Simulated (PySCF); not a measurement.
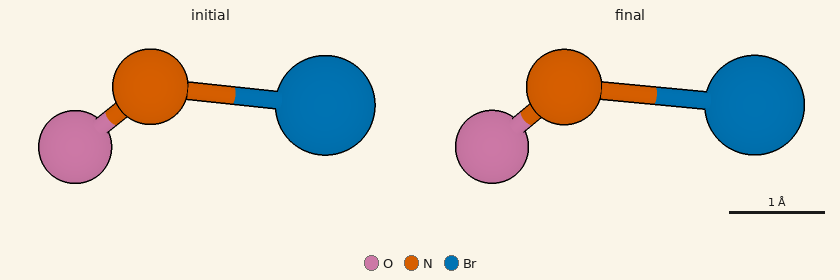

The structure of NOBr before (left) and after (right) a relaxation, at one scale.

The picture is a ball-and-stick view, seen from a free direction.

The start comes from GFN2-xTB. Its atoms were then displaced at random by about 0.01 Å.

Level of theory: PySCF, PBE0-D3(BJ)/def2-SVP geometry optimisation, gas phase. 

> What changed between the two?

The atom that moves furthest after the best rigid fit is the Br atom (0.10 Å). By element the largest moves are Br 0.10 Å, N 0.07 Å, O 0.03 Å. Among the contacts that change: Br–N 1.968 → 2.133 Å, N–O 1.154 → 1.129 Å. After 4 geometry steps the energy has fallen by 0.117 eV. Cost: 5.2 s on 1 thread of Arm Neoverse V1 (shared host).
